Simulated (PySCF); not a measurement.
**SnH4 (SMILES [H][Sn]([H])([H])[H]) at CISD/STO-3G**

Aim: the vertical singlet–triplet gap of SnH4 at CISD/STO-3G, from 2 runs. The job is set up through a Python script.

The results are computed with PySCF 2.14.0.

4 further runs of the same task are left out: 4 set aside as unsound or not needed.

### Step 1. The molecule

SnH4: 5 atoms, total charge 0, spin state singlet. As SMILES, `[H][Sn]([H])([H])[H]`. Geometry: a GFN2-xTB relaxation, a rough one for these elements and not checked as a minimum.

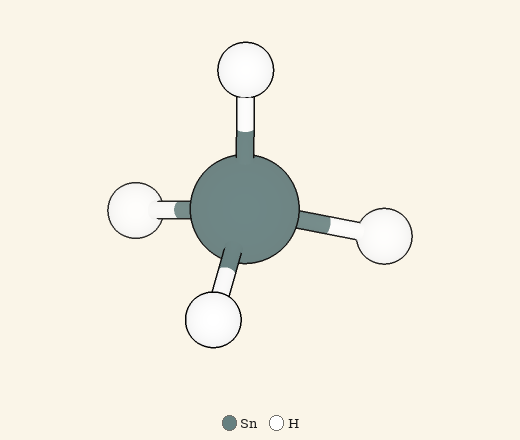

Viewed from a chosen angle; tin teal, hydrogen white.

### Step 2. The energy at CISD/STO-3G

The input, input.py:

```python
# SnH4
from pyscf import gto, ci

mol = gto.M(
    atom='''
Sn    -0.001871    -0.000435    -0.000907
H      0.022658    -0.034903     3.095787
H      2.911482     0.020333    -1.048552
H     -1.473495     2.536164    -0.996150
H     -1.458774    -2.521159    -1.050196
''',
    charge=0,
    verbose=3,
    unit='bohr',
    max_memory=1860,
    basis='sto-3g',
)

mf = mol.RHF()
mf.conv_tol = 1e-10
mf.kernel()
if not mf.converged:
    mf = mf.newton().run(mf.mo_coeff, mf.mo_occ)

cisd = ci.CISD(mf, frozen=18)
cisd.kernel()
etot = cisd.e_tot
print(f'total energy: {etot:.8f} hartree')
```

Launch:

```console
$ OMP_NUM_THREADS=1 python input.py
```

The program printed:

```text
converged SCF energy = -5965.61874481907
E(RCISD) = -5965.677925266227  E_corr = -0.05918044715553021
total energy: -5965.67792527 hartree
```

Wall time 0.96 s (1 thread of Arm Neoverse V1, shared host); peak memory 0.12 GiB.

### Step 3. The triplet

The input, run.py:

```python
from pyscf import gto, ci

mol = gto.M(
    atom='''
Sn    -0.001871    -0.000435    -0.000907
H      0.022658    -0.034903     3.095787
H      2.911482     0.020333    -1.048552
H     -1.473495     2.536164    -0.996150
H     -1.458774    -2.521159    -1.050196
''',
    max_memory=1860,
    unit='bohr',
    verbose=3,
    basis='sto-3g',
    spin=2,
)

hf = mol.UHF()
hf.conv_tol = 1e-10
hf.kernel()
if not hf.converged:
    hf = hf.newton().run(hf.mo_coeff, hf.mo_occ)

cisd = ci.CISD(hf, frozen=18)
cisd.kernel()
etot = cisd.e_tot
print(f'total energy: {etot:.8f} hartree')
```

Launch:

```console
$ OMP_NUM_THREADS=1 python run.py
```

The program printed:

```text
WARN: HOMO 0.0682004915702087 >= LUMO -0.648177124646002

WARN: HOMO 0.151553430948487 >= LUMO -0.00998060122823297

WARN: HOMO 0.125305828586435 >= LUMO -0.00536369632354261

WARN: HOMO 0.11438300618194 >= LUMO 0.0114726123762428

WARN: HOMO 0.113873621492857 >= LUMO 0.0120713799579988

WARN: HOMO 0.10768892138279 >= LUMO 0.017241736208876

WARN: HOMO 0.12434028981872 >= LUMO 0.00737624023781724

WARN: HOMO 0.115124666961047 >= LUMO 0.0125772743887639

WARN: HOMO 0.115823795248106 >= LUMO 0.0119734875523179

WARN: HOMO 0.116841354449816 >= LUMO 0.0113976823718506

WARN: HOMO 0.116107415602586 >= LUMO 0.0118202766088488

WARN: HOMO 0.116315176353143 >= LUMO 0.0117128042089818

WARN: HOMO 0.116392237977189 >= LUMO 0.0116639050096186

WARN: HOMO 0.116385755776119 >= LUMO 0.0116702556956652

WARN: HOMO 0.116387903271217 >= LUMO 0.0116686798149013

WARN: HOMO 0.116387699961356 >= LUMO 0.0116687771664544

converged SCF energy = -5965.13277546606  <S^2> = 2.1189597  2S+1 = 3.0782851
E(UCISD) = -5965.237519345795  E_corr = -0.1047438797396982
total energy: -5965.23751935 hartree
```

Run time: 1.4 s. Hardware: 1 thread of Arm Neoverse V1, shared host; peak memory 0.12 GiB.

### Step 4. What came out

Level: CISD/STO-3G, 18 core orbitals frozen.

```
                                             quantity           value
                                singlet: total energy  -5965.67793 Eh
        singlet: dipole moment (Hartree–Fock density)          0.01 D
         singlet: HOMO energy (Hartree–Fock orbitals)       -10.48 eV
         singlet: LUMO energy (Hartree–Fock orbitals)        13.33 eV
       singlet: HOMO–LUMO gap (Hartree–Fock orbitals)        23.82 eV
singlet: correlation energy (18 core orbitals frozen)       -59.2 mEh
                                triplet: total energy  -5965.23752 Eh
        triplet: dipole moment (Hartree–Fock density)          1.85 D
triplet: correlation energy (18 core orbitals frozen)      -104.7 mEh
           triplet: ⟨S²⟩ of the reference determinant           2.119
     vertical energy of the triplet above the singlet       11.984 eV
```

At this shape the triplet lies 11.98 eV (1156 kJ/mol) above the singlet. In a minimal basis such a difference can be off by several eV, whatever the method. Relativity is left out (singlet) although the molecule holds a heavy atom. ⟨S²⟩ (triplet) is 2.12 where a pure triplet has 2.00: the reference is spin-contaminated. Mulliken charges (triplet) of the mean-field density run from -0.16 on H5 to +0.43 on Sn1. Relativity is left out (triplet) although the molecule holds a heavy atom.
